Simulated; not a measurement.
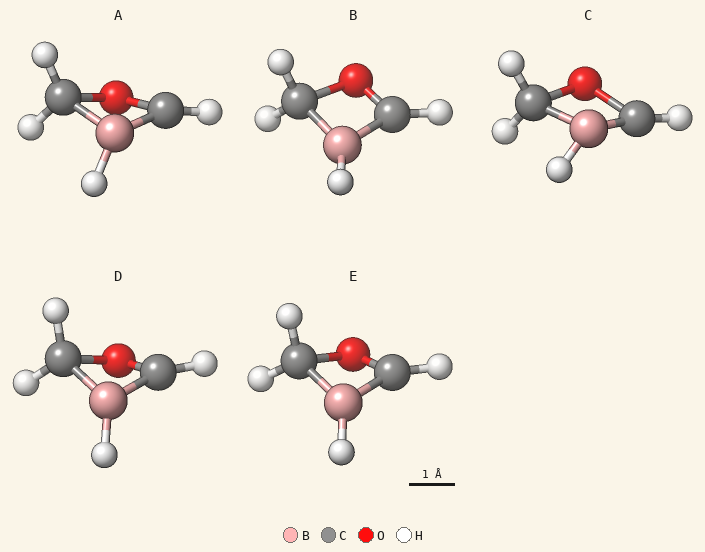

5 geometries from one relaxation of C2H4BO (charge +1), in shuffled order. Style: ball-and-stick. Shown at a tilt.



Level of theory: RKS PBE-D4/def2-SVP. (force threshold 0.03 eV/Å; at most 250 steps)

**Order the frames from highest to lowest energy.**

C, A, D, E, B. They are steps 0, 2, 4, 7, 15, at +81.6 kcal/mol, +30.4 kcal/mol, +9.16 kcal/mol, +2.36 kcal/mol relative to the last. The energy falls by 81.6 kcal/mol in 14 accepted moves (15 points after the start). Largest force component: 3.5 eV/Å at the start, 0.0043 eV/Å at the end. The line search rejected the trial step at point 11 of the run, counted from 0. The atom that moves furthest after the best rigid fit is an H atom (0.83 Å). By element the largest moves are H 0.83 Å, B 0.45 Å, C 0.30 Å, O 0.16 Å. Among the contacts that change: C–O 1.616 → 1.273 Å, B–C 1.377 → 1.640 Å, B–C 1.537 → 1.594 Å, B–H 1.150 → 1.199 Å. Among the angles between lasting bonds that change: C–B–H 83.2° → 139.9°, C–B–C 109.0° → 82.2°, B–C–H 166.9° → 147.0°. Cost: 19 s on 2 threads of Intel Xeon Platinum 8259CL @ 2.50GHz, with other jobs on the host.
